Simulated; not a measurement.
**Y2SOF2 (built on the sites of a database entry of YSF): a soft mode frozen in**

Which phase does Y2SOF2 (built on the sites of a database entry of YSF) fall into along its unstable mode, and how much energy does it gain?

Calculated with an electronic-structure code; DFT PBEsol, scalar-relativistic, plane waves, PAW.

The structure was built from a prototype and need not be the compound's stable phase.

### Step 1. Starting point

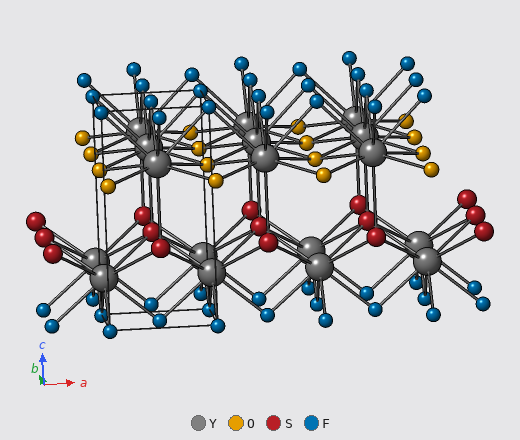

Start, viewed slightly off an axis; yttrium grey, oxygen orange, sulfur red, fluorine blue. 3×2×1 cells are drawn. Some periodic images of atoms are drawn too.

### Step 2. Phonons on a q mesh

The cell comes from relaxations at this level that are not shown. The mesh has a single point along some directions, so zone-edge points there are not solved. Linear response on a 2×2×1 q mesh gives force constants as far as a supercell of that size would, and the tensors from the zone-centre run are typed in so that the long-range dipole term is interpolated apart.

input.yaml

```yaml
crystal:
  lattice:
    - [3.4651963628, 0.0, 0.0]
    - [0.0, 3.4651963628, 0.0]
    - [0.0, 0.0, 7.1008233715]
  atoms:
    - { symbol: "Y", position: [0.0, 0.5, 0.2022743338] }
    - { symbol: "Y", position: [0.5, 0.0, 0.7487887792] }
    - { symbol: O, position: [0.0, 0.5, 0.6950974598] }
    - { symbol: S, position: [0.5, 0.0, 0.3631213668] }
    - { symbol: F, position: [0.0, 0.0, -0.0046409698] }
    - { symbol: F, position: [0.5, 0.5, -0.0046409698] }
kpoints:
  mp_grid: { grid: [8, 8, 4] }
hamiltonian:
  xc: pbesol
scf:
  occupations: { method: fixed }
output:
  eigenvalues: true
phonons:
  method: dfpt
  qmesh: [2, 2, 1]
  temperatures: { t_max: 1000, t_step: 50 }
  qpath:
    path:
      - [[0.0, 0.0, 0.0], [0.0, 0.5, 0.0], [0.5, 0.5, 0.0], [0.0, 0.0, 0.0], [0.0, 0.0, 0.5], [0.0, 0.5, 0.5], [0.5, 0.5, 0.5], [0.0, 0.0, 0.5]]
      - [[0.0, 0.5, 0.0], [0.0, 0.5, 0.5]]
      - [[0.5, 0.5, 0.0], [0.5, 0.5, 0.5]]
    npoints: 10
  non_analytic_term:
    high_frequency_dielectric_tensor: [[5.421, 0.0, 0.0], [0.0, 5.421, 0.0], [0.0, 0.0, 4.3488]]
    born_effective_charges:
      - { species: "Y", tensor: [[3.8837, 0.0, 0.0], [0.0, 3.8837, 0.0], [0.0, 0.0, 3.3588]] }
      - { species: "Y", tensor: [[4.0958, 0.0, 0.0], [0.0, 4.0958, 0.0], [0.0, 0.0, 4.0153]] }
      - { species: O, tensor: [[-3.1732, 0.0, 0.0], [0.0, -3.1732, 0.0], [0.0, 0.0, -1.6871]] }
      - { species: S, tensor: [[-2.2778, 0.0, 0.0], [0.0, -2.2778, 0.0], [0.0, 0.0, -1.4452]] }
      - { species: F, tensor: [[-1.0701, 0.0, 0.0], [0.0, -1.4585, 0.0], [0.0, 0.0, -2.121]] }
      - { species: F, tensor: [[-1.4585, 0.0, 0.0], [0.0, -1.0701, 0.0], [0.0, 0.0, -2.121]] }
    source: "zone-centre run at this cell"
```

Started as:

```
dft run input.yaml --threads 8 --pin off --max-ram 14336MiB --backend cpu --events-out ev --progress --plain --runs-dir out
```

Numbers of over 12 decimals in the logs are rounded to 6 here.

The log of the run:

```text
Warning: phonons: the dynamical matrix that this run interpolates holds no multipole term above the dipole-dipole one, and a site of this crystal is no centre of inversion, so its interpolated transverse optical and acoustic branches and sound speeds can stay off near Gamma, and the density of states and the thermodynamics with them. What a run solves at a wave vector of phonons.qpoints, Gamma apart, where the deck admits one, is free of this, and under fd what a larger phonons.supercell samples
Engine: dft, aarch64-unknown-linux-gnu
Pseudopotentials: kind: paw
Pseudopotential: Y, paw, valence charge 11, recommended cutoff 420 eV (normal), Y.paw
Pseudopotential: O, paw, valence charge 6, recommended cutoff 420 eV (normal), O.paw
Pseudopotential: S, paw, valence charge 6, recommended cutoff 420 eV (normal), S.paw
Pseudopotential: F, paw, valence charge 7, recommended cutoff 420 eV (normal), F.paw
Functional definition: PBEsol
  exchange = pbesol_x
  correlation = pbesol_c
Crystal: 6 atoms, lattice volume = 85.264 Å³
Basis set: ecut = 420 eV, 1643 PW (Γ), exchange–correlation on 48×48×96 points (8 copies of the dense FFT grid, shifted against one another)
Bands: 30, of which v1, the nominal top of the filled ones, is band 24 counted from 1 (23 counted from 0)
Symmetry: 8 space group operations
k-points: 45 of 256 (time reversal used)
Non-local potential: Y, projectors of the file, l = 0: 3, l = 1: 2, l = 2: 2, l = 3: 1
Non-local potential: O, projectors of the file, l = 0: 2, l = 1: 2, l = 2: 1
Non-local potential: S, projectors of the file, l = 0: 2, l = 1: 2, l = 2: 2
Non-local potential: F, projectors of the file, l = 0: 2, l = 1: 2, l = 2: 1
PAW form: soft (Blöchl's): semilocal exchange-correlation on the pseudo side does not see the compensation charge
PAW frozen core: Y, regenerated for the run's functional, and the local potential with it (the file was generated under x = pbe(κ = 0.804, μ = 0.219515), c = pbe(β = 0.066725))
PAW frozen core: O, regenerated for the run's functional, and the local potential with it (the file was generated under x = pbe(κ = 0.804, μ = 0.219515), c = pbe(β = 0.066725))
PAW frozen core: S, regenerated for the run's functional, and the local potential with it (the file was generated under x = pbe(κ = 0.804, μ = 0.219515), c = pbe(β = 0.066725))
PAW frozen core: F, regenerated for the run's functional, and the local potential with it (the file was generated under x = pbe(κ = 0.804, μ = 0.219515), c = pbe(β = 0.066725))
PAW one-centre angular grid: Y, 590 points (default); XC on 64 Gauss nodes
PAW one-centre angular grid: O, 110 points (default); XC on 64 Gauss nodes
PAW one-centre angular grid: S, 110 points (default); XC on 64 Gauss nodes
PAW one-centre angular grid: F, 110 points (default); XC on 64 Gauss nodes
Initial density: superposition of atomic densities (neutral atoms: chi_scale 0, normalization atom), corrected by the library's trained network
Initial wavefunctions: pseudopotential atomic-orbital guess
Functional: x = pbesol(κ = 0.804, μ = 0.123457), c = pbesol(β = 0.046)
SCF iter   1: F=—  HF=-10648.353211 eV  |F-HF|=—  |Δ(HF+E_count)|=         —  Δρ=1.57e-2  dr2=1.70e-1  ethr=1.77e-3  ⟨swp⟩=5.0  Hψ=5246  notcnv=0  defer=167
preconditioner: auto → none  [insulator: Δε(μ)=1.627 eV  Ē_g=15.981 eV  n_scr=16 (ndim 8)  ℏωp=26.7 eV  f_vac=0.000  ε∞_Penn≈3.8]
SCF iter   2: F=—  HF=-10648.344627 eV  |F-HF|=—  |Δ(HF+E_count)|=   8.58e-3  Δρ=1.32e-2  dr2=1.39e-1  ethr=3.54e-4  ⟨swp⟩=2.2  Hψ=2771  notcnv=0  defer=177
SCF iter   3: F=—  HF=-10648.314136 eV  |F-HF|=—  |Δ(HF+E_count)|=   3.05e-2  Δρ=2.12e-3  dr2=3.00e-3  ethr=2.89e-4  ⟨swp⟩=2.0  Hψ=2010  notcnv=0  defer=174
SCF iter   4: F=—  HF=-10648.314028 eV  |F-HF|=—  |Δ(HF+E_count)|=   1.08e-4  Δρ=9.18e-4  dr2=3.78e-4  ethr=6.24e-6  ⟨swp⟩=2.0  Hψ=2319  notcnv=0  defer=180
SCF iter   5: F=—  HF=-10648.314254 eV  |F-HF|=—  |Δ(HF+E_count)|=   2.26e-4  Δρ=3.42e-4  dr2=8.46e-5  ethr=7.87e-7  ⟨swp⟩=2.7  Hψ=2278  notcnv=0  defer=180
SCF iter   6: F=—  HF=-10648.314267 eV  |F-HF|=—  |Δ(HF+E_count)|=   1.39e-5  Δρ=1.11e-4  dr2=5.59e-6  ethr=1.76e-7  ⟨swp⟩=2.0  Hψ=1826  notcnv=0  defer=65
SCF iter   7: F=—  HF=-10648.314269 eV  |F-HF|=—  |Δ(HF+E_count)|=   1.67e-6  Δρ=3.17e-5  dr2=1.33e-6  ethr=1.16e-8  ⟨swp⟩=2.0  Hψ=2227  notcnv=0  defer=64
SCF iter   8: F=—  HF=-10648.314267 eV  |F-HF|=—  |Δ(HF+E_count)|=   1.76e-6  Δρ=1.07e-5  dr2=3.80e-8  ethr=2.77e-9  ⟨swp⟩=2.0  Hψ=1790  notcnv=0  defer=64
SCF iter   9: F=—  HF=-10648.314267 eV  |F-HF|=—  |Δ(HF+E_count)|=   2.26e-8  Δρ=3.22e-6  dr2=4.60e-9  ethr=7.91e-11  ⟨swp⟩=2.0  Hψ=1906  notcnv=0  defer=64
SCF iter  10: F=—  HF=-10648.314267 eV  |F-HF|=—  |Δ(HF+E_count)|=   1.82e-9  Δρ=3.74e-7  dr2=4.72e-11  ethr=9.59e-12  ⟨swp⟩=2.1  Hψ=1942  notcnv=0  defer=64
SCF iter  11: F=-10648.314267 eV  HF=-10648.314267 eV  |F-HF|=3.64e-12  |Δ(HF+E_count)|=  6.18e-11  Δρ=8.56e-8  dr2=5.15e-12  ethr=1.00e-12  ⟨swp⟩=12.3  Hψ=7345  notcnv=0
SCF 1 converged in 11 iterations: F = -10648.314267 eV  dr2 = 5.15e-12
  greatest PAW one-centre occupation: 0.993 electrons in one spin orbital (limit 2), on the Y atom at site 0 (counted from 0), in its partial waves of l = 0
NSCF: frozen V_eff on 45 k-points
NSCF: frozen V_eff on 75 k-points
DFPT response loops at q = (0, 0, 0) (fractional): preconditioner auto → Resta (q_TF=auto, 2.479 Å⁻¹)  ε∞=5.7 (no band partly filled); β = 1.00, the filter's whole step (`scf.mixing.beta` (0.50) is not read by the response loops at its default; to damp them type it under 1.00, their step now; it binds the ground state too); Broyden in place of MSR1
NSCF: frozen V_eff on 150 k-points
DFPT response loops at q = (0, -0.5, 0) (fractional): mixed as the last ones told, above
NSCF: frozen V_eff on 150 k-points
DFPT response loops at q = (-0.5, -0.5, 0) (fractional): mixed as the last ones told, above
SCF converged after 11 iterations
Free energy (F): -10648.314267 eV
Harris-Foulkes:  -10648.314267 eV  (|F-HF|=3.64e-12)
Internal energy: -10648.314267 eV  (E = F + TS)
E sigma→0 (E₀):  -10648.314267 eV
Fermi energy:    9.481547 eV
--- Per-component energies (eV) ---
  E_band       = -191.150720
  E_kinetic    = 1307.846387
  E_local      = -2894.514927  (includes V_loc(G=0)·N_el)
  E_nonlocal   = 326.216440
  E_hartree    = 1068.418688
  E_xc         = -674.633791
  E_vxc        = -786.667623  (∫ρ·V_xc dr)
  E_paw        = -6670.262122  (= ΣΔE_a)
  E_vpaw       = -280.874790  (= ΣTr[D̂ρ^β])
  E_aug_tail   = 0.006426  (compensation charges beyond the density's cutoff)
  E_ewald      = -3111.871037
  E_core_change = 0.479668  (= ΣΔE_core)
  E_smearing   = -0.000000  (= −TS)
  E_closure    = -0.000000  (closes the sum)
  Σ components = -10648.314267   (vs F -10648.314267, Δ=0.00e0)
--- Band table (eV; the first three rows and the last of 45) ---
  k-point 0: bands = [... 20 lower, 8.5995, 9.3202, 9.3202, 9.4815, 11.3253, 12.9058, 13.5081, 14.6822, ... 2 higher]
  k-point 1: bands = [... 20 lower, 8.6417, 9.2771, 9.2771, 9.2933, 11.4523, 12.7193, 13.5857, 14.6908, ... 2 higher]
  k-point 2: bands = [... 20 lower, 8.6905, 9.1083, 9.2277, 9.2277, 11.6268, 12.4880, 13.6571, 14.6998, ... 2 higher]
  k-point 44: bands = [... 20 lower, 7.8686, 8.3196, 8.3196, 9.0653, 14.4308, 14.4308, 14.6755, 15.2378, ... 2 higher]
--- Phonons (Γ-DFPT): 11 representative perturbations + reference (Σ response iterations 33) ---
  ASR residual: 6.554e-5 → 0.000e0 eV/Å²; symmetrization residual: 3.109e-6 eV/Å²
  ASR residual per site (eV/Å²): 2.76e-5 1.40e-5 3.95e-5 4.57e-5 6.55e-5 6.55e-5
  Γ frequencies (cm⁻¹): -124.43 -124.43 0.00 0.00 0.00 124.39 124.39 204.30 223.04 223.04 254.97 271.68 283.80 283.80 339.38 434.55 434.55 438.99
--- Phonons (arbitrary-q DFPT): 3 irreducible q on the 2×2×1 mesh ---
  q = [0.0000, 0.0000, 0.0000] (star 1, of the zone-centre solve; hermiticity 4.05e-7, symmetrization 1.98e-13): -124.43 -124.43 -0.00 -0.00 0.00 124.39 124.39 204.30 223.04 223.04 254.97 271.68 283.80 283.80 339.38 434.55 434.55 438.99
  q = [0.0000, -0.5000, 0.0000] (star 2, 18 solved perturbations on 75 of 256 k-point pairs; hermiticity 2.57e-7, symmetrization 2.36e-8): -63.43 107.47 147.22 154.66 185.12 222.06 240.39 245.77 250.61 260.22 297.52 305.46 313.72 327.19 365.13 390.95 419.94 429.81
  q = [-0.5000, -0.5000, 0.0000] (star 1, 11 solved perturbations in 705 linear systems a pass and spin channel, the states on 75 of 256 k-point pairs; hermiticity 5.08e-7, symmetrization 1.85e-8): -117.96 -117.96 63.44 112.41 122.79 204.32 204.32 238.23 238.23 248.05 296.22 301.42 320.72 320.72 348.36 348.36 423.73 494.25
  sum rule: each row above includes the acoustic sum rule's correction from the zone centre's row sums; it moved no ω² by more than (0.97 cm⁻¹)²
  mesh force constants: q→R imaginary residual 0.00e0; ASR residual 6.554e-5 → 0.000e0 eV/Å²; symmetrization residual 7.105e-15 eV/Å²
  interpolated dispersion: 94 rows × 18 modes
  density of states and harmonic sums: on the 18×18×9 q-mesh, interpolated from the force constants of a 2×2×1 supercell (with the dipole–dipole term of supplied tensors)
  largest difference from the sums on the solved wave vectors: F 1.90e-1 eV, S 2.80e-4 and C_V 8.96e-5 eV/K
  zero-point energy: 0.274436 eV/cell   skipped modes (ω ≤ 0): 348, of them read as no rigid motion or as one in doubt: 345 (1.205e0 modes/cell left out, lowest -124.43 cm⁻¹)   left out of the sums: 6.70e-2 of the cell's modes: C_V's classical limit lies that fraction below 3 k_B per atom; for a crystal, a wire or a layer, F and S can be off by more, and a phonons.interpolated_qmesh denser along its periods is the remedy for the sampling
```

The job ended after 74 s (8 threads of Arm Neoverse V2, shared host; peak memory 0.92 GiB).

Reading the cycles: dr2 is the Hartree energy of the density residual (eV), the measure of convergence; HF is the Harris–Foulkes estimate of the energy, which meets the free energy F at convergence.

Numbers from this step:

- gap on the k-mesh: 1.844 eV
- volume per atom: 14.21 Å³
- sum-rule residual before enforcement: 6.55e-5 eV/Å²
- point group: 4mm
- highest optical mode at the zone centre (no LO-TO term): 439.0 cm⁻¹
- lowest optical zone-centre mode: -124.4 cm⁻¹
- lowest mode on the q mesh (acoustic modes at Γ apart): -124.4 cm⁻¹
- highest frequency at a solved wavevector (no LO-TO term at Γ): 494.2 cm⁻¹

Frequencies (cm⁻¹) solved at each irreducible wavevector; negative means imaginary. Frequencies by wavevector, by row:

| q in reciprocal lattice units | star | mode 1 | mode 2 | mode 3 | mode 4 | mode 16 | mode 17 | mode 18 |
| --- | --- | --- | --- | --- | --- | --- | --- | --- |
| 0 0 0 | 1 | -124.4 | -124.4 | 0 | 0 | 434.6 | 434.6 | 439 |
| 0 -0.5 0 | 2 | -63.4 | 107.5 | 147.2 | 154.7 | 390.9 | 419.9 | 429.8 |
| -0.5 -0.5 0 | 1 | -118 | -118 | 63.4 | 112.4 | 348.4 | 423.7 | 494.2 |

Symmetry leaves 3 wavevectors to solve. The lowest mode among them, the acoustic zeros apart, lies at Γ and is imaginary, 124.4i cm⁻¹, so the energy falls along it.

### Step 3. The mode frozen in, largest atomic shift 0 Å

The mode followed lies at Γ with frequency 124.4i cm⁻¹ and is 2-fold degenerate, the softest among the wavevectors solved. At small amplitude the distorted cell has space group no. 6 by a symmetry search on the positions. The undistorted cell that holds it gives the zero of energy on the same k mesh.

input.yaml

```yaml
crystal:
  lattice:
    - [3.4651963628, 0.0, 0.0]
    - [0.0, 3.4651963628, 0.0]
    - [0.0, 0.0, 7.1008233715]
  atoms:
    - { symbol: "Y", position: [0.0, 0.5, 0.2022743338] }
    - { symbol: "Y", position: [0.5, 0.0, 0.7487887792] }
    - { symbol: O, position: [0.0, 0.5, 0.6950974598] }
    - { symbol: S, position: [0.5, 0.0, 0.3631213668] }
    - { symbol: F, position: [0.0, 0.0, 0.9953590302] }
    - { symbol: F, position: [0.5, 0.5, 0.9953590302] }
kpoints:
  mp_grid: { grid: [8, 8, 4] }
hamiltonian:
  xc: pbesol
scf:
  occupations: { method: gaussian, width: 0.02 }
output:
  forces: true
  stress: true
  eigenvalues: true
```

The log of the run:

```text
[...]
Crystal: 6 atoms, lattice volume = 85.264 Å³
Basis set: ecut = 420 eV, 1643 PW (Γ), exchange–correlation on 48×48×96 points (8 copies of the dense FFT grid, shifted against one another)
Bands: 30, of which v1, the nominal top of the filled ones, is band 24 counted from 1 (23 counted from 0)
Symmetry: 8 space group operations
[...]
k-points: 45 of 256 (time reversal used)
[...]
k-point 0: bands = [... 20 lower, 8.5994, 9.3201, 9.3201, 9.4815, 11.3253, 12.9058, 13.5081, 14.6821, ... 1 higher]
  k-point 1: bands = [... 20 lower, 8.6417, 9.2771, 9.2771, 9.2933, 11.4523, 12.7193, 13.5857, 14.6908, ... 1 higher]
  k-point 2: bands = [... 20 lower, 8.6905, 9.1082, 9.2276, 9.2276, 11.6268, 12.4880, 13.6571, 14.6997, ... 1 higher]
  k-point 44: bands = [... 20 lower, 7.8686, 8.3196, 8.3196, 9.0653, 14.4308, 14.4308, 14.6755, 15.2378, ... 1 higher]
[key lines of the parts left out:]
SCF converged after 7 iterations
Free energy (F): -10648.314267 eV
Fermi energy:    10.403423 eV
P = ⅓ Tr σ = 0.0006 GPa (0.006 kbar)
```

Elapsed: 1.2 s, on 8 threads; peak memory 0.44 GiB; 8.2 s of CPU time.

This step gave:

```yaml
pressure: 5.66e-4 GPa
energy_from_the_undistorted_cell: 0 meV/atom
```

At this level the gap is 1.84 eV on the k-mesh of the self-consistent run, which can miss the band edges.

### Step 4. The mode frozen in, largest atomic shift 0.22 Å

The atoms are moved along the unstable eigenvector, the largest shift by 0.22 Å, with the cell fixed.

input.yaml, the sections that differ from step 3:

```yaml
crystal:
  lattice:
    - [3.4651963628, 0.0, 0.0]
    - [0.0, 3.4651963628, 0.0]
    - [0.0, 0.0, 7.1008233715]
  atoms:
    - { symbol: "Y", position: [0.0, 0.4940221081, 0.2022743338] }
    - { symbol: "Y", position: [0.5, 0.0233298388, 0.7487887792] }
    - { symbol: O, position: [0.0, 0.4365115344, 0.6950974598] }
    - { symbol: S, position: [0.5, -0.0091231643, 0.3631213668] }
    - { symbol: F, position: [0.0, -0.0097599587, 0.9953590302] }
    - { symbol: F, position: [0.5, 0.4974195128, 0.9953590302] }
# kpoints, hamiltonian, scf, output: as in step 3
```

The log of the run:

```text
[...]
Crystal: 6 atoms, lattice volume = 85.264 Å³
Basis set: ecut = 420 eV, 1643 PW (Γ), exchange–correlation on 48×48×96 points (8 copies of the dense FFT grid, shifted against one another)
Bands: 30, of which v1, the nominal top of the filled ones, is band 24 counted from 1 (23 counted from 0)
Symmetry: 2 space group operations
[...]
k-points: 90 of 256 (time reversal used)
[...]
k-point 0: bands = [... 20 lower, 8.3572, 9.1537, 9.2261, 9.4021, 11.5714, 13.2887, 13.5727, 14.6736, ... 1 higher]
  k-point 1: bands = [... 20 lower, 8.3905, 9.0581, 9.1925, 9.2775, 11.6523, 13.1440, 13.6403, 14.6893, ... 1 higher]
  k-point 2: bands = [... 20 lower, 8.4267, 8.9107, 9.1560, 9.2033, 11.7505, 12.9831, 13.7029, 14.6930, ... 1 higher]
  k-point 89: bands = [... 20 lower, 7.8692, 8.2593, 8.2910, 8.9130, 14.4164, 14.4257, 14.8794, 15.3113, ... 1 higher]
[key lines of the parts left out:]
SCF converged after 7 iterations
Free energy (F): -10648.334875 eV
Fermi energy:    10.486742 eV
P = ⅓ Tr σ = 1.5588 GPa (15.588 kbar)
```

Wall time 2.2 s (8 threads); peak memory 0.51 GiB.

This step gave:

* pressure: 1.559 GPa
* gap on the k-mesh: 2.169 eV
* energy from the undistorted cell: -3.435 meV/atom

The energy, extrapolated to zero smearing, is -3.44 meV/atom against the undistorted cell.

The run ends at a pressure of 1.56 GPa, with forces up to 0.14 eV/Å.

### Step 5. Energy along the mode, all amplitudes (two of the runs are shown above)

An imaginary frequency means negative curvature, so the energy should fall and then rise again as anharmonic terms take over.

Numbers from this step:

- depth at the lowest point sampled: 3.435 meV/atom
- largest atomic shift at that point: 0.22 Å

Energy from the parent against largest atomic shift:

| largest atomic shift (Å) | energy from the parent (meV/atom) |
| --- | --- |
| 0.000 | 0 |
| 0.040 | -0.223 |
| 0.080 | -0.845 |
| 0.140 | -2.20 |
| 0.220 | -3.44 |
| 0.320 | -0.071 |
| 0.450 | 22.8 |

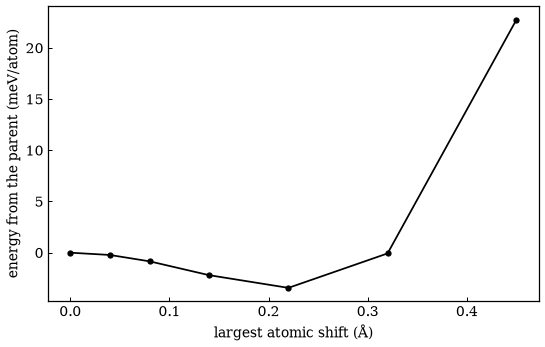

Energy from the parent, plotted against largest atomic shift.

Displacement at unit largest shift by atom:

| atom | x (Å) | y (Å) | z (Å) | size |
| --- | --- | --- | --- | --- |
| Y1 | 0.00 | -0.09 | 0.00 | 0.09 |
| Y2 | 0.00 | 0.37 | 0.00 | 0.37 |
| O3 | 0.00 | -1.00 | 0.00 | 1.00 |
| S4 | 0.00 | -0.14 | 0.00 | 0.14 |
| F5 | 0.00 | -0.15 | 0.00 | 0.15 |
| F6 | 0.00 | -0.04 | 0.00 | 0.04 |

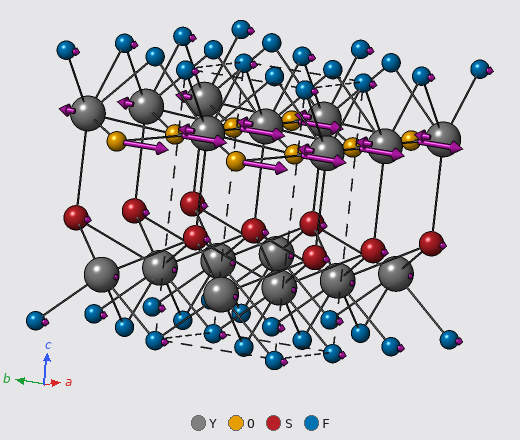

Displacement at unit largest shift as arrows, the longest 1 Å. 3×2×1 cells are drawn. Some periodic images of atoms are drawn too.

The lowest of the steps tried is at 0.22 Å, 3.44 meV/atom below the parent; the bottom of the well need not coincide with a step.

[end of part 1 of 3]

[Logs are printed without paths, hosts, clocks, repeated set-up lines and the standing remarks that a program may print on its own settings, such as how far it seeks lower states.]

[Hosts, paths, dates, database ids (printed as entryN), source tags and the programs' standing remarks are cut or masked in the printed files.]
